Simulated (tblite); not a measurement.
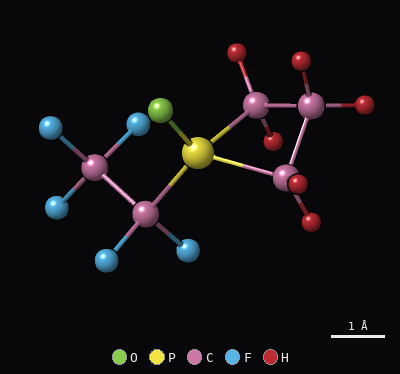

This is the input geometry for a relaxation of C5H6F5OP. A ball-and-stick model, seen at a tilt.

The calculation used GFN2-xTB geometry optimisation, gas phase in tblite.

```xyz
18

O     0.1252   -0.3072   -2.1054
P    -0.0471   -0.3781   -0.6360
C     1.3849   -0.8936    0.3628
F     1.9298   -2.0781   -0.0078
F     1.0654   -0.9268    1.7164
C     2.4353    0.1921    0.1515
F     2.8061    0.3171   -1.1808
F     3.5351   -0.0067    0.9874
F     1.8348    1.3496    0.6131
C    -1.6726   -0.8641   -0.0846
C    -2.1445    0.5464   -0.2924
C    -0.7893    1.0664    0.1646
H    -2.2538   -1.5258   -0.7730
H    -1.8040   -1.2492    0.9341
H    -2.9093    0.8982    0.4500
H    -2.3267    0.8866   -1.3139
H    -0.6960    0.9520    1.2658
H    -0.4819    2.0273   -0.2635
```

Predict the outcome.

H16 moves most after the best rigid fit: 1.69 Å. Largest moves by element: H 1.69 Å, F 0.97 Å, C 0.71 Å, O 0.56 Å, P 0.38 Å. Among the contacts that change: P2–C3 1.820 → 1.894 Å, C6–F7 1.389 → 1.322 Å, C6–F8 1.396 → 1.331 Å, P2–C10 1.784 → 1.843 Å. Bond angles that change, for instance: C3–P2–C10 118.0° → 104.0°, P2–C12–H17 108.8° → 119.8°, O1–P2–C10 115.2° → 125.4°. Among other motions, torsion angles change about P2–C12 by about 55°, C11–C12 by about 55°, C10–C11 by about 55°. After 150 geometry steps the energy has fallen by 28.4 kcal/mol.

The structure at the end:

```xyz
18

O     0.6468   -0.1223   -2.1932
P    -0.0044   -0.1002   -0.8901
C     1.1701   -0.7270    0.4574
F     1.3607   -2.0540    0.3116
F     0.6929   -0.5396    1.7075
C     2.4861    0.0376    0.2882
F     3.2021   -0.4334   -0.7186
F     3.2538    0.0415    1.3761
F     2.1783    1.3182    0.0165
C    -1.6148   -0.9008   -0.4865
C    -1.9999    0.3294    0.3663
C    -0.9283    1.3147   -0.1514
H    -2.2092   -0.9859   -1.3964
H    -1.6173   -1.8586    0.0283
H    -1.8602    0.1284    1.4267
H    -3.0206    0.6705    0.2081
H    -0.4500    1.9400    0.5976
H    -1.2948    1.9476   -0.9598
```

The end point in the same view:

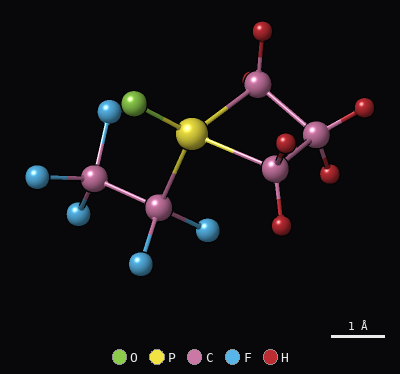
